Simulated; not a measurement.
C2H5MgSi: several calculations on one system

Part 1: Relaxation

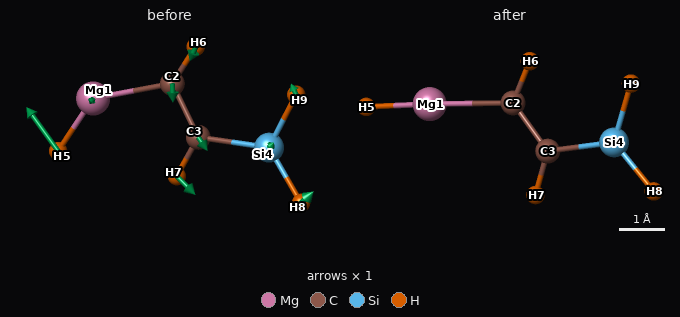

The structure of C₂H₅MgSi (charge +1) before (left) and after (right) a relaxation, at one scale. The green arrows give the displacements, at their true length.

A ball-and-stick model, seen at a tilt.

The run was meant to prepare an end point of a later path (torsion) calculation, from a guessed geometry; whether the relaxed structure still is that end point isn't judged here.

Computed with RHF/def2-SVP.

The input:
```yaml
crystal:
  periodic: [false, false, false]
  atoms:
    - { symbol: Mg, position_ang: [-0.70416, 2.1021, -1.56868] }
    - { symbol: C, position_ang: [-0.74959, 0.09373, -0.8146] }
    - { symbol: C, position_ang: [0.18141, 0.05014, 0.16599] }
    - { symbol: Si, position_ang: [0.52057, -1.49548, 1.13656] }
    - { symbol: H, position_ang: [0.06023, 3.47275, -1.32233] }
    - { symbol: H, position_ang: [-1.28963, -0.83689, -0.99899] }
    - { symbol: H, position_ang: [0.75713, 0.95805, 0.39707] }
    - { symbol: H, position_ang: [1.49823, -1.67083, 2.20469] }
    - { symbol: H, position_ang: [-0.27419, -2.67356, 0.80029] }
total_charge: 1
basis:
  gaussian: { orbitals: def2-SVP }
hamiltonian:
  xc: hf
relax:
  f_tol: 0.015
  max_steps: 40
```

Launched with:
```bash
dft run input.yaml --threads 1 --pin off --max-ram 2048MiB --backend cpu --events-out ev --progress --plain --runs-dir out
```

Q: Summarise the run.

A: The energy falls by 0.357 eV in 9 geometry steps. The largest force component goes from 1.4 to 0.013 eV/Å. The largest move after the best rigid fit is that of H5, 1.26 Å. Largest moves by element: H 1.26 Å, C 0.44 Å, Si 0.19 Å, Mg 0.16 Å. Some distances before and after: Mg1–H5 1.589 → 1.675 Å, C3–Si4 1.856 → 1.780 Å, Mg1–C2 2.146 → 2.192 Å, C2–C3 1.353 → 1.368 Å. Among the angles between lasting bonds that change: C2–Mg1–H5 139.8° → 178.5°, Mg1–C2–C3 105.7° → 125.7°, Mg1–C2–H6 138.5° → 119.7°.

Part 2: Relaxation

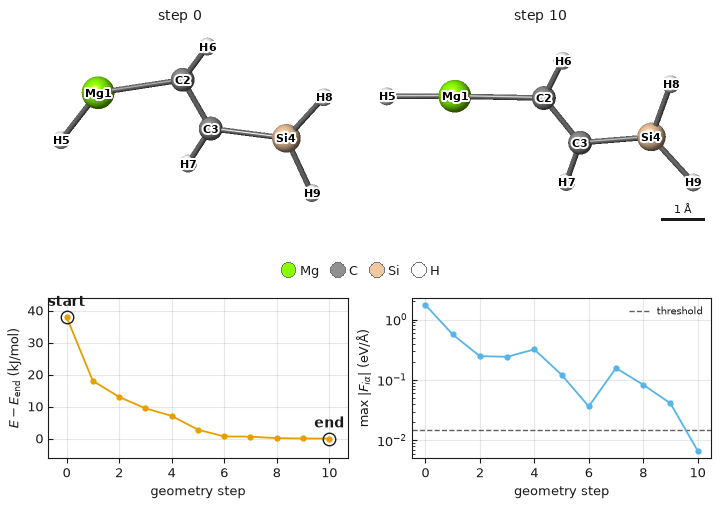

First and last geometry of a relaxation of C$_{2}$H$_{5}$MgSi (charge +1), with the history of the run. The picture is a ball-and-stick view, seen at a tilt.

The run was meant to prepare an end point of a later path (torsion) calculation, from a guessed geometry; whether the relaxed structure still is that end point isn't judged here.

These are results of RHF/def2-SVP, not measurements.

Input
```yaml
crystal:
  periodic: [false, false, false]
  atoms:
    - { symbol: Mg, position_ang: [-0.70416, 2.1021, -1.56868] }
    - { symbol: C, position_ang: [-0.74959, 0.09373, -0.8146] }
    - { symbol: C, position_ang: [0.18141, 0.05014, 0.16599] }
    - { symbol: Si, position_ang: [0.52057, -1.49548, 1.13656] }
    - { symbol: H, position_ang: [0.06023, 3.47275, -1.32233] }
    - { symbol: H, position_ang: [-1.28963, -0.83689, -0.99899] }
    - { symbol: H, position_ang: [0.75713, 0.95805, 0.39707] }
    - { symbol: H, position_ang: [-0.1344, -2.79068, 0.99186] }
    - { symbol: H, position_ang: [1.55645, -1.41624, 2.16285] }
total_charge: 1
basis:
  gaussian: { orbitals: def2-SVP }
hamiltonian:
  xc: hf
relax:
  f_tol: 0.015
  max_steps: 40
```

Run as
```bash
dft run input.yaml --threads 1 --pin off --max-ram 2048MiB --backend cpu --events-out ev --progress --plain --runs-dir out
```

What do the curves and the structures tell?

It converged. Over 10 geometry steps the energy falls by 38.0 kJ/mol. Largest force component: 1.8 eV/Å at the start, 0.0068 eV/Å at the end. The largest move after the best rigid fit is that of H5, 1.32 Å. By element the largest moves are H 1.32 Å, C 0.46 Å, Si 0.13 Å, Mg 0.13 Å. Among the contacts that change: Mg1–H5 1.589 → 1.675 Å, C3–Si4 1.856 → 1.780 Å, Mg1–C2 2.146 → 2.191 Å, C2–C3 1.353 → 1.368 Å. Among the angles between lasting bonds that change: C2–Mg1–H5 139.8° → 178.6°, Mg1–C2–C3 105.7° → 125.8°, Mg1–C2–H6 138.5° → 119.5°. The run took roughly 19 core-seconds on a shared host.

```
step  E − E(0), kJ/mol  largest force component, eV/Å
   0              0.00                         1.7535
   1            -19.97                         0.5688
   2            -24.97                         0.2483
   3            -28.54                         0.2425
   4            -30.91                         0.3209
   5            -35.21                         0.1227
   6            -37.33                         0.0365
   7            -37.40                         0.1576
   8            -37.85                         0.0836
   9            -37.97                         0.0412
  10            -37.98                         0.0068
```

Part 3: Path

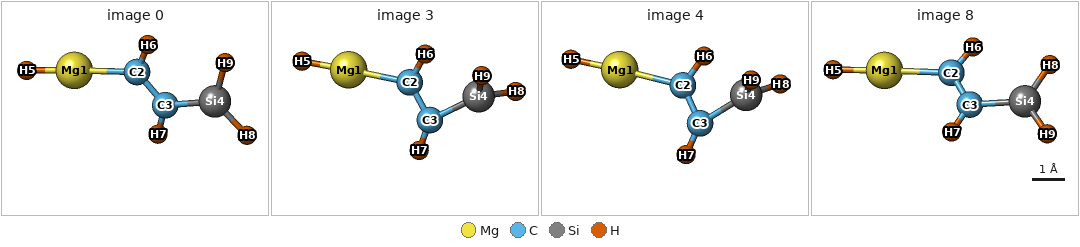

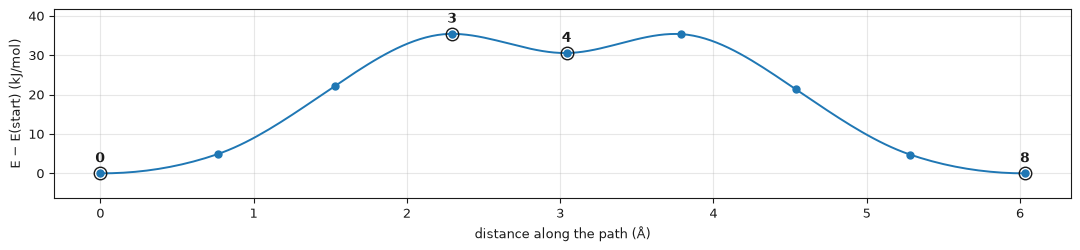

A nudged-elastic-band calculation for C$_{2}$H$_{5}$MgSi (charge +1). Images are numbered from 0 (start) to 8 (end). Style: ball-and-stick. Shown at a tilt.

Computed with RHF/def2-SVP. Settings: 7 movable images; climbing image; force threshold 0.05 eV/Å; iteration limit 60; starting path through a guess of the saddle point.

> Describe the mechanism and the energy profile.

The barrier is about 35.4 kJ/mol in both directions, with image 3 at the top; the ends have the same energy. The profile has 2 maxima (images 3, 5) with a dip at image 4 (+30.6 kJ/mol), so the process runs in steps. The path has more than one stage, and so few images may leave a stage unresolved. No bond forms or breaks between the ends. Bond angles that change up to the highest image, for instance: C2–C3–Si4 119.9° → 93.5°, Si4–C3–H7 118.9° → 137.8°. The band converged in 23 iterations. The largest component of the band force went from 43 to 0.048 eV/Å. The climbing image converged on the top of the path. Its vibrational analysis gives one imaginary mode (254i cm⁻¹), as a transition state must have.

The run took roughly 4 core-minutes on a shared host.
